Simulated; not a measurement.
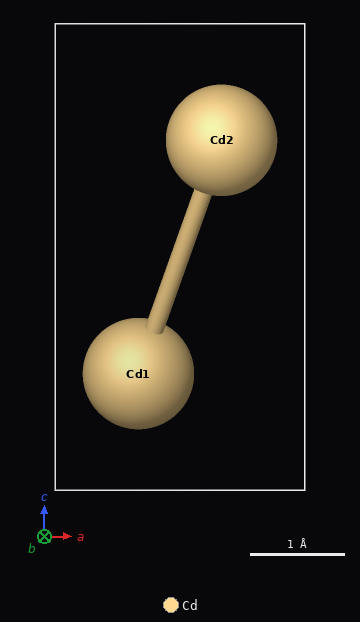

Figure 1. The structure as given in the input (ball-and-stick view of the cell of the calculation, along the b axis; atoms are numbered from 1 in the order of the input). An atom can appear more than once, as a periodic image. Near neighbours in the periodic cell (some may lie outside the picture): Cd has 12 Cd at 3.05 to 3.07 Å.

Run report: Cd, geometry relaxation (part 1 of 2)

The run: geometry relaxation of Cd (P6₃/mmc, 2 atoms in the cell). Method and program: DFT, LDA, PAW with the program's default frozen-core files, scalar-relativistic, no spin polarisation.

The structure was built on a prototype by a generator; it need not be a known phase. It belongs to a series of runs on one base structure; here: cell relaxed at zero pressure. Figures and captions count atoms from 1; the log counts them from 0 in places.

The input:
```yaml
crystal:
  lattice:
    - [3.068993841, 0.0, 0.0]
    - [-1.5344969205, 2.6578266303, 0.0]
    - [0.0, 0.0, 4.9717700223]
  atoms:
    - { symbol: Cd, position: [0.3333333333, 0.6666666667, 0.25] }
    - { symbol: Cd, position: [0.6666666667, 0.3333333333, 0.75] }
kpoints:
  mp_grid: { grid: [16, 16, 9] }
scf:
  occupations: { method: fermi_dirac, width: 0.1 }
hamiltonian:
  xc: lda
  pseudopotentials: { kind: paw }
output:
  forces: true
  stress: true
  write_density: true
  write_potential: true
  elf: true
  volumetric_format: npy
relax:
  f_tol: 0.005
  max_steps: 40
  cell: {}
```

Run on 1 thread of Intel Xeon (Granite Rapids), 32 GiB of memory available, shared host.

Launch command:
```bash
dft run input.yaml --threads 1 --pin off --max-ram 2048MiB --backend cpu --events-out ev --progress --plain --runs-dir out
```

Log:
```
Engine: dft, x86_64-unknown-linux-gnu
Pseudopotentials: kind: paw
Pseudopotential: Cd, paw, valence charge 20, recommended cutoff 420 eV (normal), Cd.paw
Functional definition: SPW92
  exchange = slater_x
  correlation = pw_c
Crystal: 2 atoms, lattice volume = 40.554 Å³
Basis set: ecut = 420 eV, 785 PW (Γ)
Bands: 24, of which v1, the nominal top of the filled ones, is band 20 counted from 1 (19 counted from 0)
Symmetry: 24 space group operations
Space group: P63/mmc (ITA 194), of the structure as read, at distance tolerance 3.4e-5 Å
k-points: 150 of 2304
Non-local potential: Cd, projectors of the file, l = 0: 3, l = 1: 2, l = 2: 2, l = 3: 1
PAW form: soft (Blöchl's): semilocal exchange-correlation on the pseudo side does not see the compensation charge
PAW frozen core: Cd, regenerated for the run's functional, and the local potential with it (the file was generated under x = pbe(κ = 0.804, μ = 0.2195149727645171), c = pbe(β = 0.06672455060314922))
PAW one-centre angular grid: Cd, 590 points (default); XC on 64 Gauss nodes
Initial density: superposition of atomic densities (neutral atoms: chi_scale 0, normalization atom), corrected by the library's trained network
Initial wavefunctions: pseudopotential atomic-orbital guess
Functional: x = slater, c = lda
SCF iter   1: F=—  HF=-16235.745883 eV  |F-HF|=—  |Δ(HF+E_count)|=         —  Δρ=1.01e-2  dr2=2.80e-2  ethr=1.77e-3  ⟨swp⟩=5.5  Hψ=13722  notcnv=0
preconditioner: auto → Kerker (q_TF=auto, 2.722 Å⁻¹)  [metal: Δε(μ)=0.057 eV  Ē_g=13.282 eV  σ=0.100 eV  W_gap=0.14  n_scr=22 (ndim 8)  ℏωp=28.6 eV  f_vac=0.000  D(μ)=0.76/eV (n_scr^D=2)]
SCF iter   2: F=—  HF=-16235.737552 eV  |F-HF|=—  |Δ(HF+E_count)|=   8.33e-3  Δρ=3.27e-3  dr2=2.45e-3  ethr=7.00e-5  ⟨swp⟩=2.7  Hψ=7482  notcnv=0
SCF iter   3: F=—  HF=-16235.736860 eV  |F-HF|=—  |Δ(HF+E_count)|=   6.92e-4  Δρ=1.03e-3  dr2=1.22e-4  ethr=6.13e-6  ⟨swp⟩=2.0  Hψ=5120  notcnv=0
SCF iter   4: F=—  HF=-16235.736867 eV  |F-HF|=—  |Δ(HF+E_count)|=   6.80e-6  Δρ=9.16e-5  dr2=2.87e-6  ethr=3.05e-7  ⟨swp⟩=3.0  Hψ=7147  notcnv=0
SCF iter   5: F=—  HF=-16235.736872 eV  |F-HF|=—  |Δ(HF+E_count)|=   5.58e-6  Δρ=2.39e-5  dr2=2.28e-7  ethr=7.18e-9  ⟨swp⟩=2.4  Hψ=5273  notcnv=0
SCF iter   6: F=-16235.736872 eV  HF=-16235.736872 eV  |F-HF|=1.73e-9  |Δ(HF+E_count)|=   1.76e-9  Δρ=4.70e-6  dr2=6.85e-9  ethr=2.50e-10  ⟨swp⟩=6.5  Hψ=18319  notcnv=0
SCF 1 converged in 6 iterations: F = -16235.736872 eV  dr2 = 6.85e-9
  greatest PAW one-centre occupation: 1.000 electrons in one spin orbital (limit 2), on the Cd atom at site 1 (counted from 0), in its partial waves of l = 0
relax step   1: F+E_penalty+E_count = -16235.73687211 eV  Δ(F+E_penalty+E_count) = +0.000e0 eV  max|allowed force component| = 6.014e-17 eV/Å  Δτ_max = 0.0000 Å  P = -1.698 GPa  Ω = 40.554 Å³  (6 SCF iters, dr2 threshold 1.00e-7 eV, accepted)
Crystal: 2 atoms, lattice volume = 39.072 Å³
Basis set: ecut = 420 eV, 761 PW (Γ)
Initial density: handed on by an earlier stage of this run
Initial wavefunctions: those handed on with the density
iter 1 solved again at ethr=6.42e-6 eV; its pass at ethr=3.10e-3 eV (dr2=2.57e-3 eV) is discarded
SCF iter   1: F=—  HF=-16235.745890 eV  |F-HF|=—  |Δ(HF+E_count)|=         —  Δρ=2.50e-3  dr2=2.67e-3  ethr=6.42e-6  ⟨swp⟩=1.0  Hψ=17648  notcnv=0
preconditioner: auto → Kerker (q_TF=auto, 2.739 Å⁻¹)  [metal: Δε(μ)=0.039 eV  Ē_g=13.620 eV  σ=0.100 eV  W_gap=0.10  n_scr=22 (ndim 8)  ℏωp=29.1 eV  f_vac=0.000  D(μ)=0.71/eV (n_scr^D=2)]
SCF iter   2: F=—  HF=-16235.745181 eV  |F-HF|=—  |Δ(HF+E_count)|=   7.09e-4  Δρ=1.13e-3  dr2=5.87e-4  ethr=6.42e-6  ⟨swp⟩=2.5  Hψ=5158  notcnv=0
SCF iter   3: F=—  HF=-16235.744980 eV  |F-HF|=—  |Δ(HF+E_count)|=   2.01e-4  Δρ=3.83e-4  dr2=5.28e-5  ethr=1.47e-6  ⟨swp⟩=2.3  Hψ=4747  notcnv=0
SCF iter   4: F=—  HF=-16235.744965 eV  |F-HF|=—  |Δ(HF+E_count)|=   1.54e-5  Δρ=9.66e-5  dr2=2.08e-6  ethr=1.32e-7  ⟨swp⟩=2.1  Hψ=4946  notcnv=0
SCF iter   5: F=-16235.744964 eV  HF=-16235.744964 eV  |F-HF|=2.62e-8  |Δ(HF+E_count)|=   2.56e-7  Δρ=1.63e-5  dr2=8.47e-8  ethr=5.00e-10  ⟨swp⟩=7.4  Hψ=20853  notcnv=0
SCF 2 converged in 5 iterations: F = -16235.744964 eV  dr2 = 8.47e-8
relax step   2: F+E_penalty+E_count = -16235.74496446 eV  Δ(F+E_penalty+E_count) = -8.092e-3 eV  max|allowed force component| = 1.295e-16 eV/Å  Δτ_max = 0.0000 Å  P = +0.782 GPa  Ω = 39.072 Å³  energy of the carried Pulay correction = +2.594e-4 eV  (5 SCF iters, dr2 threshold 2.00e-7 eV, accepted)
Crystal: 2 atoms, lattice volume = 39.202 Å³
Basis set: ecut = 420 eV, 749 PW (Γ)
iter 1 solved again at ethr=2.52e-7 eV; its pass at ethr=3.10e-3 eV (dr2=1.01e-4 eV) is discarded
SCF iter   1: F=—  HF=-16235.749713 eV  |F-HF|=—  |Δ(HF+E_count)|=         —  Δρ=5.17e-4  dr2=9.46e-5  ethr=2.52e-7  ⟨swp⟩=2.2  Hψ=20220  notcnv=0
preconditioner: auto → Kerker (q_TF=auto, 2.737 Å⁻¹)  [metal: Δε(μ)=0.038 eV  Ē_g=13.644 eV  σ=0.100 eV  W_gap=0.09  n_scr=22 (ndim 8)  ℏωp=29.1 eV  f_vac=0.000  D(μ)=0.67/eV (n_scr^D=2)]
SCF iter   2: F=—  HF=-16235.749702 eV  |F-HF|=—  |Δ(HF+E_count)|=   1.11e-5  Δρ=3.37e-4  dr2=4.30e-5  ethr=2.36e-7  ⟨swp⟩=1.0  Hψ=3600  notcnv=0
SCF iter   3: F=—  HF=-16235.749693 eV  |F-HF|=—  |Δ(HF+E_count)|=   8.39e-6  Δρ=6.09e-5  dr2=1.92e-6  ethr=1.08e-7  ⟨swp⟩=1.0  Hψ=3600  notcnv=0
SCF iter   4: F=-16235.749693 eV  HF=-16235.749693 eV  |F-HF|=8.33e-8  |Δ(HF+E_count)|=   4.60e-7  Δρ=1.99e-5  dr2=1.24e-7  ethr=5.00e-10  ⟨swp⟩=5.6  Hψ=21536  notcnv=0
SCF 3 converged in 4 iterations: F = -16235.749693 eV  dr2 = 1.24e-7
relax step   3: F+E_penalty+E_count = -16235.74969269 eV  Δ(F+E_penalty+E_count) = -4.728e-3 eV  max|allowed force component| = 2.174e-16 eV/Å  Δτ_max = 0.0000 Å  P = +0.541 GPa  Ω = 39.202 Å³  energy of the carried Pulay correction = +2.362e-4 eV  (4 SCF iters, dr2 threshold 2.00e-7 eV, accepted)
Crystal: 2 atoms, lattice volume = 39.076 Å³
iter 1 solved again at ethr=6.39e-7 eV; its pass at ethr=3.10e-3 eV (dr2=2.56e-4 eV) is discarded
SCF iter   1: F=—  HF=-16235.757315 eV  |F-HF|=—  |Δ(HF+E_count)|=         —  Δρ=8.16e-4  dr2=2.38e-4  ethr=6.39e-7  ⟨swp⟩=2.0  Hψ=19934  notcnv=0
preconditioner: auto → Kerker (q_TF=auto, 2.739 Å⁻¹)  [metal: Δε(μ)=0.011 eV  Ē_g=13.678 eV  σ=0.100 eV  W_gap=0.03  n_scr=22 (ndim 8)  ℏωp=29.1 eV  f_vac=0.000  D(μ)=0.59/eV (n_scr^D=2)]
SCF iter   2: F=—  HF=-16235.757287 eV  |F-HF|=—  |Δ(HF+E_count)|=   2.81e-5  Δρ=5.33e-4  dr2=1.10e-4  ethr=5.94e-7  ⟨swp⟩=1.0  Hψ=3600  notcnv=0
SCF iter   3: F=—  HF=-16235.757265 eV  |F-HF|=—  |Δ(HF+E_count)|=   2.20e-5  Δρ=9.55e-5  dr2=4.69e-6  ethr=2.75e-7  ⟨swp⟩=1.1  Hψ=3612  notcnv=0
SCF iter   4: F=—  HF=-16235.757264 eV  |F-HF|=—  |Δ(HF+E_count)|=   1.22e-6  Δρ=2.97e-5  dr2=2.93e-7  ethr=1.17e-8  ⟨swp⟩=2.1  Hψ=5293  notcnv=0
SCF iter   5: F=-16235.757264 eV  HF=-16235.757264 eV  |F-HF|=3.35e-9  |Δ(HF+E_count)|=   1.18e-7  Δρ=6.62e-6  dr2=8.35e-9  ethr=5.00e-10  ⟨swp⟩=7.4  Hψ=19900  notcnv=0
SCF 4 converged in 5 iterations: F = -16235.757264 eV  dr2 = 8.35e-9
relax step   4: F+E_penalty+E_count = -16235.75726379 eV  Δ(F+E_penalty+E_count) = -7.571e-3 eV  max|allowed force component| = 2.035e-16 eV/Å  Δτ_max = 0.0000 Å  P = +0.808 GPa  Ω = 39.076 Å³  energy of the carried Pulay correction = +2.584e-4 eV  (5 SCF iters, dr2 threshold 2.00e-7 eV, accepted)
Crystal: 2 atoms, lattice volume = 38.986 Å³
iter 1 solved again at ethr=7.25e-6 eV; its pass at ethr=3.10e-3 eV (dr2=2.90e-3 eV) is discarded
SCF iter   1: F=—  HF=-16235.781124 eV  |F-HF|=—  |Δ(HF+E_count)|=         —  Δρ=2.69e-3  dr2=2.95e-3  ethr=7.25e-6  ⟨swp⟩=2.2  Hψ=21066  notcnv=0
preconditioner: auto → Kerker (q_TF=auto, 2.740 Å⁻¹)  [metal: Δε(μ)=0.145 eV  Ē_g=13.793 eV  σ=0.100 eV  W_gap=0.33  n_scr=10 (ndim 8)  ℏωp=29.1 eV  f_vac=0.000  D(μ)=0.30/eV (n_scr^D=0)]
SCF iter   2: F=—  HF=-16235.780738 eV  |F-HF|=—  |Δ(HF+E_count)|=   3.86e-4  Δρ=1.80e-3  dr2=1.44e-3  ethr=7.25e-6  ⟨swp⟩=1.0  Hψ=3600  notcnv=0
SCF iter   3: F=—  HF=-16235.780354 eV  |F-HF|=—  |Δ(HF+E_count)|=   3.84e-4  Δρ=3.20e-4  dr2=4.48e-5  ethr=3.60e-6  ⟨swp⟩=1.7  Hψ=3736  notcnv=0
SCF iter   4: F=—  HF=-16235.780343 eV  |F-HF|=—  |Δ(HF+E_count)|=   1.02e-5  Δρ=1.02e-4  dr2=3.45e-6  ethr=1.12e-7  ⟨swp⟩=2.1  Hψ=5516  notcnv=0
SCF iter   5: F=-16235.780342 eV  HF=-16235.780342 eV  |F-HF|=5.68e-9  |Δ(HF+E_count)|=   1.29e-6  Δρ=1.73e-5  dr2=5.06e-8  ethr=5.00e-10  ⟨swp⟩=5.6  Hψ=22020  notcnv=0
SCF 5 converged in 5 iterations: F = -16235.780342 eV  dr2 = 5.06e-8
relax step   5: F+E_penalty+E_count = -16235.78034205 eV  Δ(F+E_penalty+E_count) = -2.308e-2 eV  max|allowed force component| = 0.000e0 eV/Å  Δτ_max = 0.0000 Å  P = +1.444 GPa  Ω = 38.986 Å³  energy of the carried Pulay correction = +2.742e-4 eV  (5 SCF iters, dr2 threshold 2.00e-7 eV, accepted)
Crystal: 2 atoms, lattice volume = 39.899 Å³
Basis set: ecut = 420 eV, 773 PW (Γ)
iter 1 solved again at ethr=2.03e-6 eV; its pass at ethr=3.10e-3 eV (dr2=8.10e-4 eV) is discarded
SCF iter   1: F=—  HF=-16235.784060 eV  |F-HF|=—  |Δ(HF+E_count)|=         —  Δρ=1.41e-3  dr2=9.17e-4  ethr=2.03e-6  ⟨swp⟩=2.1  Hψ=20016  notcnv=0
preconditioner: auto → Kerker (q_TF=auto, 2.729 Å⁻¹)  [metal: Δε(μ)=0.058 eV  Ē_g=13.672 eV  σ=0.100 eV  W_gap=0.14  n_scr=10 (ndim 8)  ℏωp=28.8 eV  f_vac=0.000  D(μ)=0.35/eV (n_scr^D=2)]
SCF iter   2: F=—  HF=-16235.783805 eV  |F-HF|=—  |Δ(HF+E_count)|=   2.55e-4  Δρ=6.38e-4  dr2=2.07e-4  ethr=2.03e-6  ⟨swp⟩=2.5  Hψ=5162  notcnv=0
SCF iter   3: F=—  HF=-16235.783729 eV  |F-HF|=—  |Δ(HF+E_count)|=   7.55e-5  Δρ=2.22e-4  dr2=2.06e-5  ethr=5.16e-7  ⟨swp⟩=2.3  Hψ=4759  notcnv=0
SCF iter   4: F=—  HF=-16235.783722 eV  |F-HF|=—  |Δ(HF+E_count)|=   7.29e-6  Δρ=5.77e-5  dr2=8.53e-7  ethr=5.15e-8  ⟨swp⟩=2.0  Hψ=4969  notcnv=0
SCF iter   5: F=-16235.783722 eV  HF=-16235.783722 eV  |F-HF|=1.53e-8  |Δ(HF+E_count)|=   1.18e-7  Δρ=1.09e-5  dr2=4.47e-8  ethr=5.00e-10  ⟨swp⟩=7.3  Hψ=21293  notcnv=0
SCF 6 converged in 5 iterations: F = -16235.783722 eV  dr2 = 4.47e-8
relax step   6: F+E_penalty+E_count = -16235.78372192 eV  Δ(F+E_penalty+E_count) = -3.380e-3 eV  max|allowed force component| = 1.342e-16 eV/Å  Δτ_max = 0.0000 Å  P = -0.225 GPa  Ω = 39.899 Å³  energy of the carried Pulay correction = +1.128e-4 eV  (5 SCF iters, dr2 threshold 2.00e-7 eV, accepted)
Crystal: 2 atoms, lattice volume = 39.793 Å³
iter 1 solved again at ethr=3.25e-8 eV; its pass at ethr=3.10e-3 eV (dr2=1.30e-5 eV) is discarded
SCF iter   1: F=—  HF=-16235.783852 eV  |F-HF|=—  |Δ(HF+E_count)|=         —  Δρ=2.13e-4  dr2=1.87e-5  ethr=3.25e-8  ⟨swp⟩=3.2  Hψ=19742  notcnv=0
preconditioner: auto → Kerker (q_TF=auto, 2.731 Å⁻¹)  [metal: Δε(μ)=0.070 eV  Ē_g=13.670 eV  σ=0.100 eV  W_gap=0.17  n_scr=10 (ndim 8)  ℏωp=28.8 eV  f_vac=0.000  D(μ)=0.35/eV (n_scr^D=2)]
SCF iter   2: F=—  HF=-16235.783848 eV  |F-HF|=—  |Δ(HF+E_count)|=   4.70e-6  Δρ=1.04e-4  dr2=4.74e-6  ethr=3.25e-8  ⟨swp⟩=2.4  Hψ=5389  notcnv=0
SCF iter   3: F=—  HF=-16235.783846 eV  |F-HF|=—  |Δ(HF+E_count)|=   1.46e-6  Δρ=3.43e-5  dr2=5.16e-7  ethr=1.18e-8  ⟨swp⟩=2.3  Hψ=4974  notcnv=0
SCF iter   4: F=-16235.783846 eV  HF=-16235.783846 eV  |F-HF|=1.55e-8  |Δ(HF+E_count)|=   1.26e-7  Δρ=7.84e-6  dr2=2.69e-8  ethr=5.00e-10  ⟨swp⟩=7.7  Hψ=21509  notcnv=0
SCF 7 converged in 4 iterations: F = -16235.783846 eV  dr2 = 2.69e-8
relax step   7: F+E_penalty+E_count = -16235.78384615 eV  Δ(F+E_penalty+E_count) = -1.242e-4 eV  max|allowed force component| = 7.864e-17 eV/Å  Δτ_max = 0.0000 Å  P = +0.001 GPa  Ω = 39.793 Å³  energy of the carried Pulay correction = +1.312e-4 eV  (4 SCF iters, dr2 threshold 2.00e-7 eV, accepted)
Initial wavefunctions: pseudopotential atomic-orbital guess (no wavefunctions were taken with the density)
iter 1 solved again at ethr=2.54e-9 eV; its pass at ethr=3.10e-3 eV (dr2=1.01e-6 eV) is discarded
SCF iter   1: F=—  HF=-16235.783687 eV  |F-HF|=—  |Δ(HF+E_count)|=         —  Δρ=1.19e-4  dr2=8.60e-7  ethr=2.54e-9  ⟨swp⟩=3.6  Hψ=23695  notcnv=0
preconditioner: auto → Kerker (q_TF=auto, 2.731 Å⁻¹)  [metal: Δε(μ)=0.070 eV  Ē_g=13.672 eV  σ=0.100 eV  W_gap=0.17  n_scr=10 (ndim 8)  ℏωp=28.8 eV  f_vac=0.000  D(μ)=0.35/eV (n_scr^D=2)]
SCF iter   2: F=—  HF=-16235.783687 eV  |F-HF|=—  |Δ(HF+E_count)|=   3.71e-8  Δρ=5.82e-5  dr2=1.97e-7  ethr=2.15e-9  ⟨swp⟩=2.4  Hψ=6546  notcnv=0
SCF iter   3: F=—  HF=-16235.783688 eV  |F-HF|=—  |Δ(HF+E_count)|=   8.50e-8  Δρ=1.37e-5  dr2=1.69e-8  ethr=4.92e-10  ⟨swp⟩=1.0  Hψ=3620  notcnv=0
SCF iter   4: F=—  HF=-16235.783688 eV  |F-HF|=—  |Δ(HF+E_count)|=   1.30e-9  Δρ=1.30e-6  dr2=3.77e-10  ethr=4.23e-11  ⟨swp⟩=2.4  Hψ=4785  notcnv=0
SCF iter   5: F=-16235.783688 eV  HF=-16235.783688 eV  |F-HF|=0.00e0  |Δ(HF+E_count)|=  7.09e-11  Δρ=1.88e-7  dr2=1.57e-11  ethr=1.00e-12  ⟨swp⟩=3.4  Hψ=15776  notcnv=0
SCF 8 converged in 5 iterations: F = -16235.783688 eV  dr2 = 1.57e-11
relax step   8: F+E_penalty+E_count = -16235.78368754 eV  Δ(F+E_penalty+E_count) = +1.586e-4 eV  max|allowed force component| = 6.939e-17 eV/Å  Δτ_max = 0.0000 Å  P = +0.012 GPa  Ω = 39.793 Å³  stress off target by 3.72e-2 GPa  SCF on the basis re-selected at this cell (its energy is not comparable with the rows above)  (5 SCF iters)
```

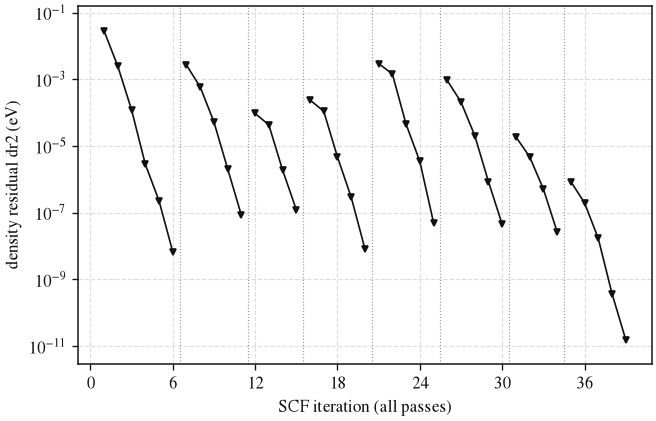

Figure 2. Convergence of the self-consistent field: density residual dr2 against the SCF iteration. The dotted lines part the SCF passes of the relaxation: geometry steps, rejected trials and re-solves on a re-selected basis. The 8 passes take 4 to 6 iterations each, 39 in all.

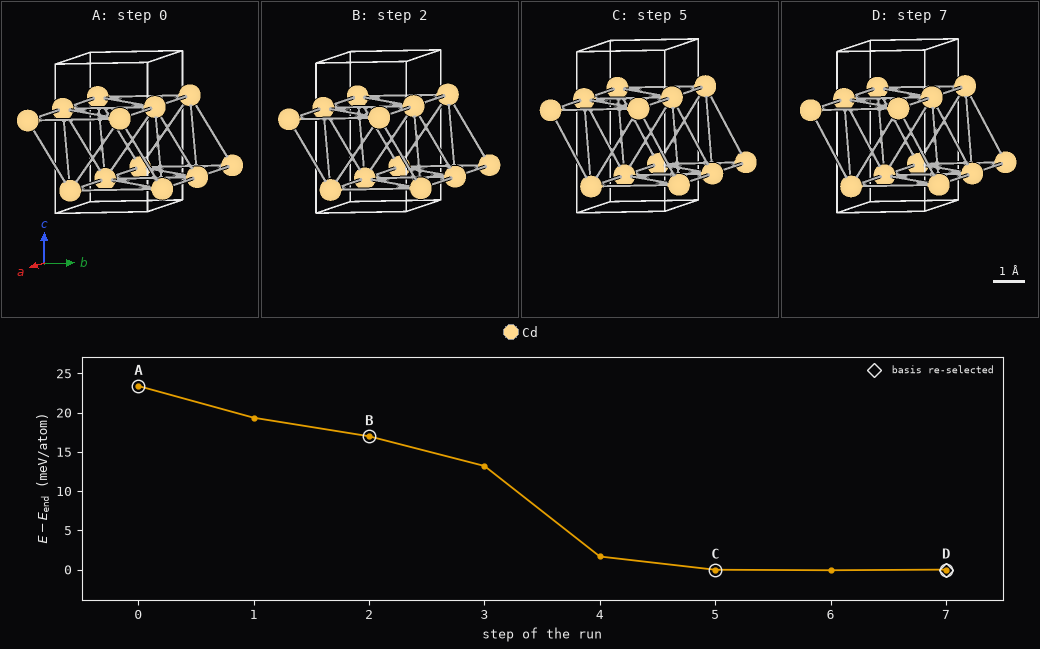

Figure 3. Frames of the relaxation (ball-and-stick view of the cell of the calculation, repeated 3 × 2 × 1, seen slightly off an axis) above the curves, on which the letters mark them (the first geometry is step 0 here and step 1 in the log).

Time and hardware: the run behind this (2 atoms in its input) took 20 s of wall time on one thread of Intel Xeon 6975P-C (Granite Rapids). The machine was shared, so the time is rough. The program was a development build.
